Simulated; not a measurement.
**C2HBeLi (SMILES [Li][C]#[C][BeH]): density, localisation and related maps**

Input file:

```
crystal:
  periodic: [false, false, false]
  atoms:
    - {symbol: C, position_ang: [0.000000, 0.000000, -1.283154]}
    - {symbol: C, position_ang: [0.000000, 0.000000, -0.032909]}
    - {symbol: Be, position_ang: [0.000000, 0.000000, 1.588331]}
    - {symbol: Li, position_ang: [0.000000, 0.000000, -3.199029]}
    - {symbol: H, position_ang: [0.000000, 0.000000, 2.926761]}
basis:
  gaussian:
    orbitals: def2-TZVPD
hamiltonian:
  xc: pbe0
output:
  forces: true
  orbitals: {seedname: orbitals}
```

Command:

```sh
dft run input.yaml --threads 1 --pin off --max-ram 2610MiB --events-out events.jsonl --progress --plain --runs-dir runs
```

Geometry: r2SCAN-D4/def2-SVP.

These are results of isolated molecule in a Gaussian basis; Kohn-Sham density functional theory, functional PBE0, not measurements.

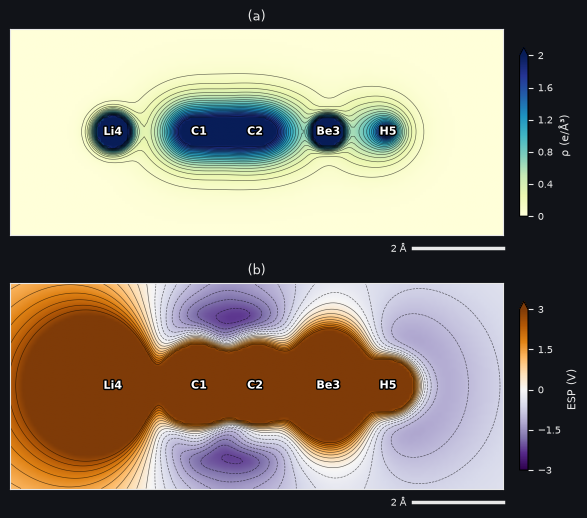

Figure 1. (a) electron density; (b) molecular electrostatic potential on a plane that holds the molecular axis.

Read the bonding off the picture.

Answer. The plane passes through C, Be, Li and H nuclei.
C–C (1.25 Å): the density is about 2.8 e/Å³ at the midpoint.
C–Be (1.62 Å): ρ is about 1.1 e/Å³ halfway.
C–Li (1.92 Å): ρ at the midpoint is about 0.55 e/Å³.
Be–H (1.34 Å): ρ is about 0.68 e/Å³ halfway.
Outside the dense part of the molecule the potential is most negative (−2.3 V) near C2.

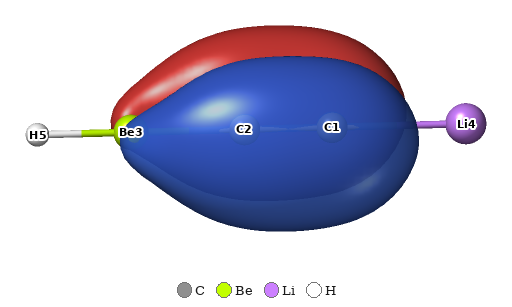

Figure 2. The HOMO at ±0.08 Å⁻³ᐟ² (blue and red are the two phases), seen from one side.

What is the character of this orbital?

Answer. Its weight (Hirshfeld) is mainly on C2 (about 45 %) and C1 (about 45 %); it vanishes on the molecular axis (π type); π-bonding across C2–C1. It is one of a degenerate set, so its orientation is arbitrary. Its energy is −6.45 eV.

Time and hardware: the run behind this (5 atoms in its input) needed 3.3 s (wall time) on one thread of Arm Neoverse V2. The host was shared, so the time is rough. The program was a development build.
